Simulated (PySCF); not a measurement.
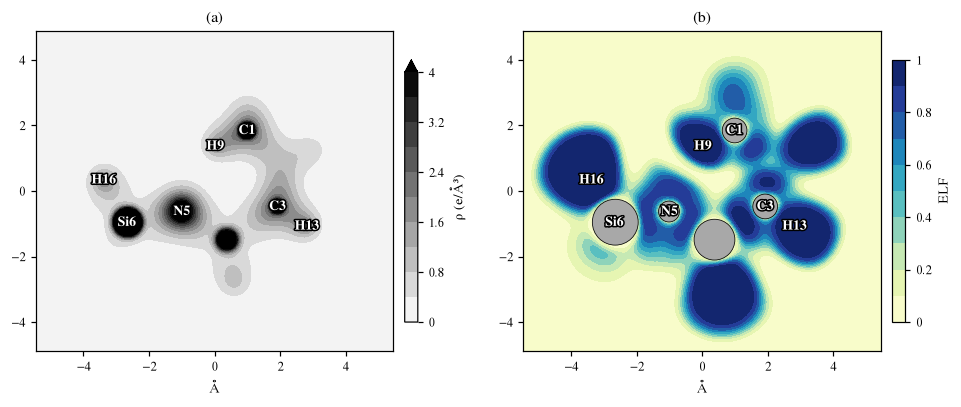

C3H12NSi2 (charge −1). (a) electron density; (b) electron localisation function on the plane of atoms N5, Si6 and H16. Grey discs cover the atomic cores in the ELF map.

Geometry: GFN2-xTB.

These are results of PySCF, wB97X-D/def2-SVPD, SCF density, gas phase, not measurements.

```xyz
18

C    -1.5050    0.6101    0.9899
C    -2.0378   -0.1094   -0.2412
C    -1.1245   -1.2508   -0.6545
Si    0.5350   -0.6665   -1.4044
N     1.3823    0.2522   -0.3031
Si    2.9173    0.9061   -0.2165
H    -2.0844    1.5095    1.2051
H    -1.5521   -0.0461    1.8589
H    -0.4648    0.8743    0.8146
H    -2.1110    0.6010   -1.0702
H    -3.0575   -0.4763   -0.0375
H    -0.9492   -1.8965    0.2088
H    -1.6424   -1.8657   -1.3977
H     1.1393   -1.9389   -1.9255
H     0.1197   -0.0020   -2.6845
H     2.9227    1.9532    0.8422
H     4.0219   -0.0279    0.1669
H     3.4816    1.5799   -1.4275
```

Question: Interpret the plot.

Answer:
- The plane passes through C, N, Si and H nuclei.
- Si–N (1.67 Å): ρ is about 1.2 e/Å³ halfway; the ELF peaks at about 0.90 between the atoms: a short, strongly polar bond.
- C–H (1.09 Å): the density is about 2 e/Å³ at the midpoint; the ELF climbs to about 1 towards the hydrogen, as it does in any bond to H: a covalent bond by its length.
- Si–H (1.49 Å): the density is about 0.74 e/Å³ at the midpoint; the ELF climbs to about 1 towards the hydrogen.

Cost: the TDDFT wB97X-D/def2-SVPD run behind this (18 atoms in its input) took 36 s (wall time) on one thread of AMD EPYC 9R45, with a peak memory of 0.96 GiB. The host was shared, so the time is rough.
